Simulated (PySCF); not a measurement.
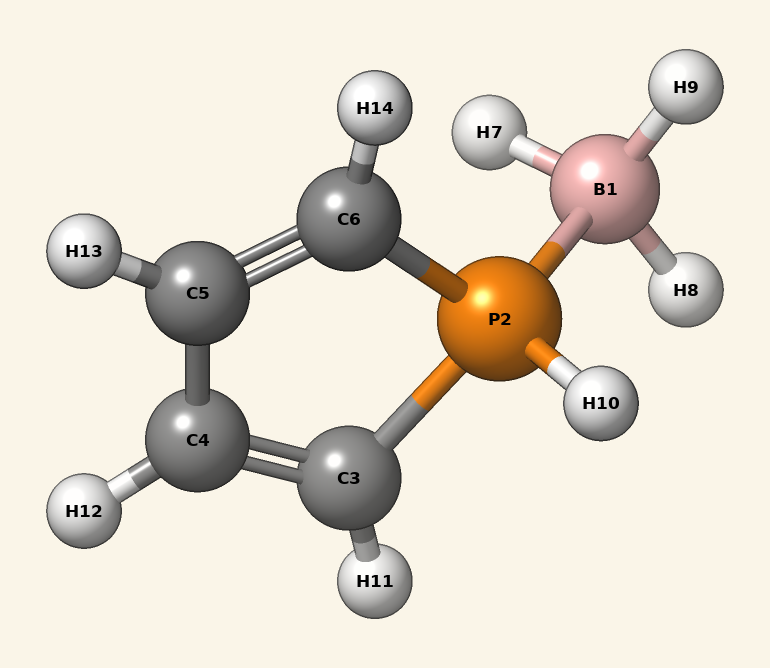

Computed geometry: GFN2-xTB optimisation. No frequency run is at hand to confirm it as a minimum. Method: B3LYP/pcJ-1 indirect spin-spin coupling, non-relativistic, gas phase (PySCF 2.14.0). Isotopes: 11B, 13C, 1H, 31P.

Give the spin–spin coupling constants of these pairs, with the number of bonds between them: B1/P2, B1/H7, P2/C6, P2/C3, P2/H10, P2/H14, P2/H11, P2/H7, P2/C4, P2/C5, P2/H12, P2/H13.

| pair | bonds apart | J (Hz) |
| --- | --- | --- |
| B1, P2 | 1 | 17.8 |
| B1, H7 | 1 | 115.6 |
| P2, C6 | 1 | 39.5 |
| P2, C3 | 1 | 39.5 |
| P2, H10 | 1 | 368.9 |
| P2, H14 | 2 | 37.9 |
| P2, H11 | 2 | 37.9 |
| P2, H7 | 2 | −2.8 |
| P2, C4 | 2 | 10.2 |
| P2, C5 | 2 | 10.3 |
| P2, H12 | 3 | 26.6 |
| P2, H13 | 3 | 26.6 |

The geometry is semi-empirical. Around B, P such bond lengths and angles can be off by a tenth of an ångström or more and by several degrees, and values that hang on the shape move with them.

Time and hardware: the B3LYP/pcJ-1 indirect spin-spin coupling run behind this (14 atoms in its input) needed 46 s (wall time) on one thread of Arm Neoverse V2, with a peak memory of 0.92 GiB. The host was shared with other jobs.
